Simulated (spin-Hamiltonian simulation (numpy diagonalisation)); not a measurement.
# Zeeman diagram of Rh²⁺

Levels of a spin Hamiltonian for Rh²⁺ with the field along y. Spin S = 1/2; g = 2.2010, 2.2543 and 1.9569 along x, y and z; A⊥(¹⁰³Rh) = −58.8 MHz and A∥(¹⁰³Rh) = −31.4 MHz.

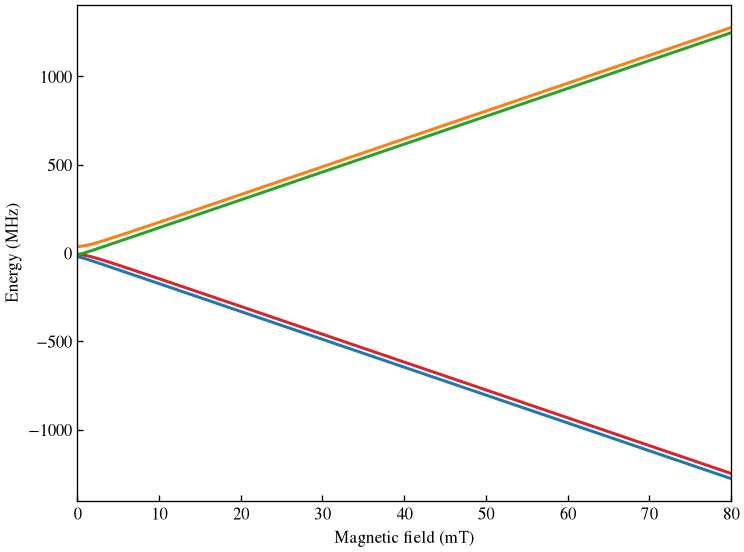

The diagram has 4 levels: 2S + 1 = 2 for the electron spin times 2I + 1 = 2 for the ¹⁰³Rh nucleus. At zero field they fall into three groups between 0 and 58.8 MHz above the lowest. The splitting comes from the hyperfine coupling alone. Towards strong fields the slopes approach ±g μ_B/2h = ±15.8 GHz/T. Within each bundle neighbouring levels end up about |A|/2 = 29.4 MHz apart, with A the hyperfine coupling along y.

Unless a measurement is named, the values are calculated.
